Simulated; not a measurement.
# antimonene bilayer, AA': dipole of the cell against applied field, fitted and tested on a withheld row

System: antimonene bilayer, AA', 4 Sb in the cell. Cell as run: a = 3.996, b = 3.996, c = 25.152 Å, angles 90.0, 90.0, 120.0°, 4 atoms. From the study “Antimonene bilayer (AA') in a perpendicular field”.

Method: plane-wave DFT, PBEsol-D3(BJ), built-in PAW; response to a field along the normal, atoms held. Semilocal functionals give gaps that are too small, and excitons are not included. The field series itself is without spin-orbit coupling.

Results; the value marked ? is withheld:

```csv
applied field (V/Å),dipole of the cell (e·Å)
-0.25,-0.1779
-0.03,-0.0213
0,0.0000
0.03,0.0213
0.15,?
0.25,0.1779
```

Fit the rows given and predict the dipole of the cell at applied field = 0.15 V/Å.

**Law.** In a weak field the induced dipole is proportional to the field, so the points should lie on a straight line whose intercept is the permanent dipole. In symbols, p = c0 + c1 F, with dipole of the cell in e·Å.

**Fit.** Least squares on 5 rows: the means are 0 for F and 0 for the value; the sums about the means are Sxx = 0.1268 and Sxy = 0.090228. So c1 = Sxy/Sxx = 0.711577 and c0 = 0 − c1 × 0 = 0.

```csv
applied field (V/Å),computed,fit,computed − fit
-0.25,-0.1779,-0.17789,-0.00001
-0.03,-0.0213,-0.02135,0.00005
0,0.0000,0.00000,0.00000
0.03,0.0213,0.02135,-0.00005
0.25,0.1779,0.17789,0.00001
```

The slope, 0.712 e Å²/V, is the response of the cell; times 14.40 eV Å it is a polarisability volume α of 10.2 Å³. Over the cell's area of 13.83 Å², 4πα/A = 9.31 Å, which in a slab model is d (1 − 1/ε).

**Prediction.** At applied field = 0.15 V/Å the law predicts 0.10674 e·Å. The computed value is 0.1066 e·Å, 0.00014 below the prediction (0.1 % of it). The row lies between fitted rows, so this is an interpolation. The miss is 4.5 times the rms residual of the fit, 0.00003.

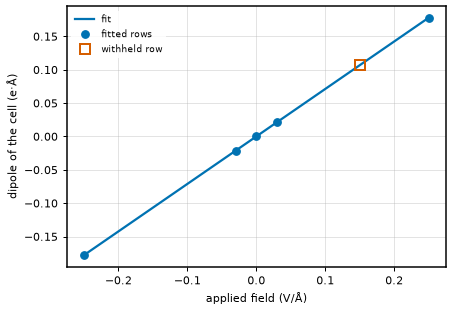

The rows, the fitted law and the withheld row.

Wall times in the study that this comes from, which may hold more runs than are used here (PBEsol-D3(BJ), Sb, 4 atoms, k-mesh 12×12×1, cutoff 420 eV), all on 4 threads of Arm Neoverse V2, shared host:

| run | runs | wall time |
| --- | --- | --- |
| SCF, bands and DOS | 2 | 17 s each |
| SCF and bands | 4 | 11 s each |

[Logs are printed without paths, hosts, clocks, repeated set-up lines and the standing remarks that a program may print on its own settings, such as how far it seeks lower states.]

[Hosts, paths, dates, database ids (printed as entryN), source tags and the programs' standing remarks are cut or masked in the printed files.]

[Maps of the electrostatic potential energy from the program leave out the sawtooth potential of an applied field or a dipole correction, so their vacuum need not be flat; planar profiles and work functions include it.]
